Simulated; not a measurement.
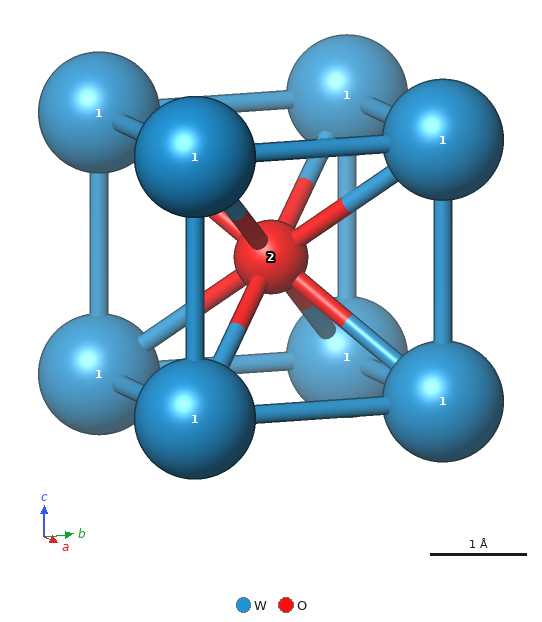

Fig. 1: The structure (ball-and-stick view of the cell of the calculation, seen slightly off an axis; atoms are numbered from 1 in the order of the input). An atom can appear more than once, as a periodic image. Near neighbours in the periodic cell (some may lie outside the picture): W has 8 O at 2.41 Å and 6 W at 2.79 Å; O has 8 W at 2.41 Å.

## WO: single-point calculation (part 1 of 3)

WO (2 atoms in the cell), computed with DFT PBEsol+U, scalar-relativistic, plane waves, PAW, Ueff = 6 eV on W d.

The structure was built on a prototype by a generator; it need not be a known phase. The run did not end well. It belongs to a series of runs on one base structure; here: large parallel starting moments. Figures and captions count atoms from 1; the log counts them from 0 in places.

**Input**
```yaml
crystal:
  lattice:
    - [2.7878950436, 0.0, 0.0]
    - [0.0, 2.7878950436, 0.0]
    - [0.0, 0.0, 2.7878950436]
  atoms:
    - { symbol: W, position: [0.0, 0.0, 0.0], spin: 2.5 }
    - { symbol: O, position: [0.5, 0.5, 0.5] }
basis:
  ecutwfc: 420
kpoints:
  mp_grid: { grid: [16, 16, 16] }
hamiltonian:
  xc: pbesol
  hubbard: { sites: [{ species: W, l: d, u_eff: 6.0 }] }
scf:
  occupations: { method: gaussian, width: 0.05 }
output:
  forces: true
  stress: true
  eigenvalues: true
  populations: true
magnetization:
  spin_polarized: true
```

Run on 1 thread of Intel Xeon @ 2.50GHz (Skylake/Cascade Lake), 189 GiB of memory available, shared host.

Run as:
```bash
dft run input.yaml --threads 1 --pin off --max-ram 2560MiB --backend cpu --events-out ev --progress --plain --runs-dir out
```

**Output**
```
W: projections on atomic orbitals take those of the free atom [Kr 4d10 4f14] 5s2 5p6 5d4 6s2, of charge +0.00 (hamiltonian.pseudopotentials.projection_atoms); the dataset's partial waves leave at most 6.5e-5 of an orbital's norm unspanned inside its sphere
O: projections on atomic orbitals take those of the free atom [He] 2s2 2p4, of charge +0.00 (hamiltonian.pseudopotentials.projection_atoms); the dataset's partial waves leave at most 1.9e-8 of an orbital's norm unspanned inside its sphere
Engine: dft, x86_64-unknown-linux-gnu
Pseudopotentials: kind: paw
Pseudopotential: W, paw, valence charge 14, recommended cutoff 420 eV (normal), W.paw
Pseudopotential: O, paw, valence charge 6, recommended cutoff 420 eV (normal), O.paw
Functional definition: PBEsol
  exchange = pbesol_x
  correlation = pbesol_c
Crystal: 2 atoms, lattice volume = 21.669 Å³
Basis set: ecut = 420 eV, 437 PW (Γ), exchange–correlation on 40×40×40 points (8 copies of the dense FFT grid, shifted against one another)
Bands: 16, of which v1, the nominal top of the filled ones, is band 10 counted from 1 (9 counted from 0)
Symmetry: 48 space group operations
Space group: Pm-3m (ITA 221), of the structure as read, at distance tolerance 2.8e-5 Å
Magnetic group: BNS 221.92 (UNI 1594), of the structure as read, at distance tolerance 2.8e-5 Å
k-points: 165 of 4096
Non-local potential: W, projectors of the file, l = 0: 3, l = 1: 2, l = 2: 2, l = 3: 1
Non-local potential: O, projectors of the file, l = 0: 2, l = 1: 2, l = 2: 1
PAW form: soft (Blöchl's): semilocal exchange-correlation on the pseudo side does not see the compensation charge
PAW frozen core: W, regenerated for the run's functional, and the local potential with it (the file was generated under x = pbe(κ = 0.804, μ = 0.2195149727645171), c = pbe(β = 0.06672455060314922))
PAW frozen core: O, regenerated for the run's functional, and the local potential with it (the file was generated under x = pbe(κ = 0.804, μ = 0.2195149727645171), c = pbe(β = 0.06672455060314922))
PAW one-centre angular grid: W, 590 points (default); XC on 64 Gauss nodes
PAW one-centre angular grid: O, 110 points (default); XC on 64 Gauss nodes
Initial density: superposition of atomic densities (chi_scale 0.1, normalization cell, long waves kept (reshape's long-wave potential 0.00 eV rms))
Starting moments: Σ|m| = 2.5 μB on 1 of 2 sites
Initial wavefunctions: pseudopotential atomic-orbital guess
Functional: x = pbesol(κ = 0.804, μ = 0.12345679012345678), c = pbesol(β = 0.046)
```

Timing: the PBEsol+U single point behind this (2 atoms in its input) was stopped at its time limit after 6.2 min of wall time on one thread of Intel Xeon at 2.5 GHz (Skylake/Cascade Lake). The machine was shared with other jobs. The program was a development build.
